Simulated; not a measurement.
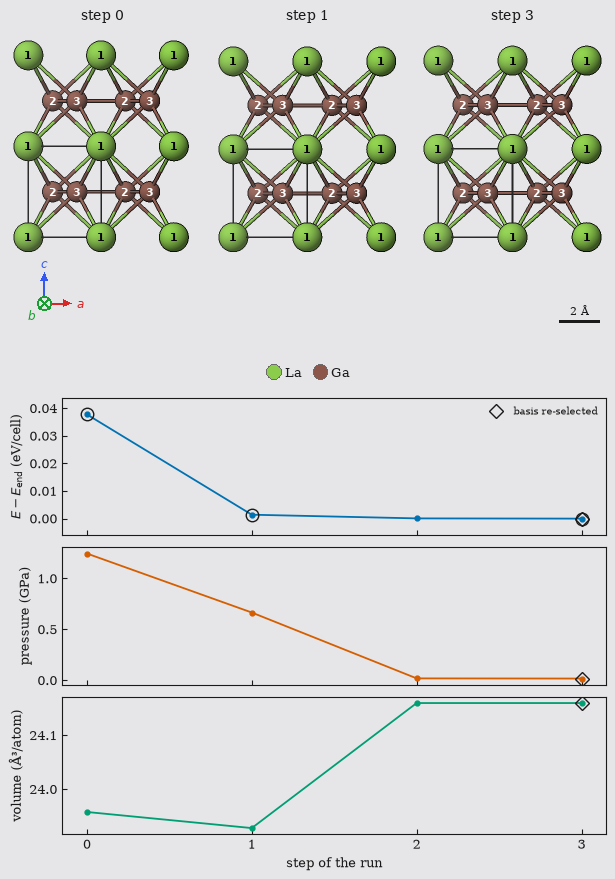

Frames of a relaxation of crystalline LaGa2 (a generated structure, set up in P6/mmm), marked on the history of the run. A ball-and-stick model of the cell of the calculation, repeated 2 × 1 × 2 with one cell outlined, seen along the b axis.

These are results of DFT PBE, scalar-relativistic, plane waves, PAW, not measurements. Set-up: plane-wave cutoff 420 eV; k-point mesh 9 × 9 × 8; occupations gaussian; smearing width 0.05 eV; no spin polarisation; cell and atoms relaxed; force threshold 0.005 eV/Å; at most 80 steps.

What happens along the run?

Answer. The atoms keep their places relative to the cell (all moves are under 0.005 Å). Cell: a = b 4.248 → 4.329 Å (+1.9 %), c 4.599 → 4.466 Å (−2.9 %). Volume +0.8 %. Near-neighbour distances that change, for instance: Ga2–Ga3 2.452 → 2.499 Å, La1–Ga2 3.362 → 3.352 Å. The space group stays P6/mmm (No. 191). The energy falls by 37.8 meV per cell of the calculation in 2 accepted moves (3 points after the start). All forces vanish by symmetry, so only the cell relaxes. Pressure: 1.25 GPa at the start and 0.02 GPa at the end. At 1 point the geometry stayed and the basis and grid were re-selected for the new cell (energy shift of 0.1 meV per cell of the calculation at most each time). From step 0 to 1: volume −0.1 %, energy −36.4 meV per cell of the calculation. From step 1 to 3: volume +1.0 %, energy −1.4 meV per cell of the calculation.

```
step  E − E(0), meV/atom  pressure, GPa  volume, Å³/atom                      note
   0                0.00           1.25           23.958                          
   1              -12.12           0.67           23.928                          
   2              -12.57           0.02           24.160                          
   3              -12.60           0.02           24.160  same geometry, new basis
```

The PBE cell relaxation behind this (3 atoms in its input) needed 3.6 s on 8 threads of Arm Neoverse V2, with a peak memory of 0.51 GiB. Command: `dft run input.yaml --threads 8 --pin off --max-ram 14336MiB --backend cpu --events-out ev --progress --plain --runs-dir out`. The host was shared, so the time is rough. The program was a development build.
